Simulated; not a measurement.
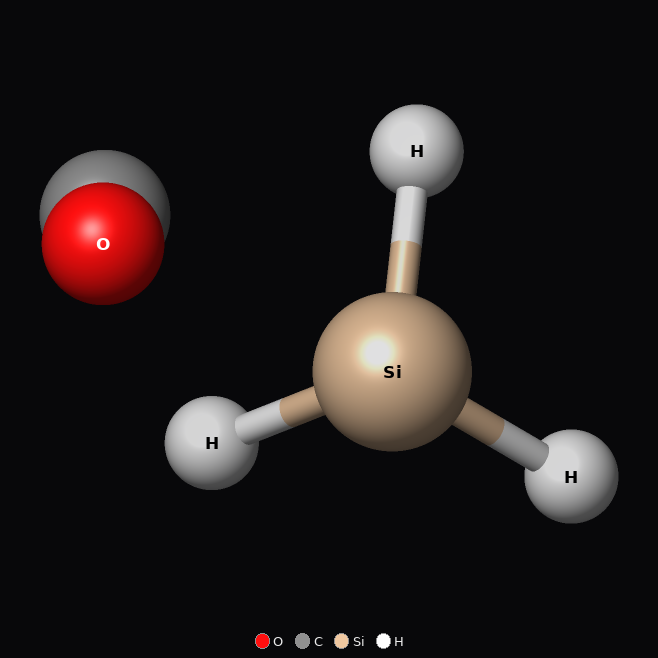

Charge −1, singlet. Computed geometry: PBE0-D4/def2-TZVPD optimisation. No frequency run is at hand to confirm it as a minimum. Properties computed with RKS PBE0-D4/def2-TZVPPD.

> Estimate the HOMO energy (Kohn–Sham orbital).

−0.02 eV.

Timing: the PBE0-D4/def2-TZVPPD run behind this (6 atoms in its input) took 3.1 s on 2 threads of Intel Xeon Platinum 8259CL. The host was shared, and the program was a development build.
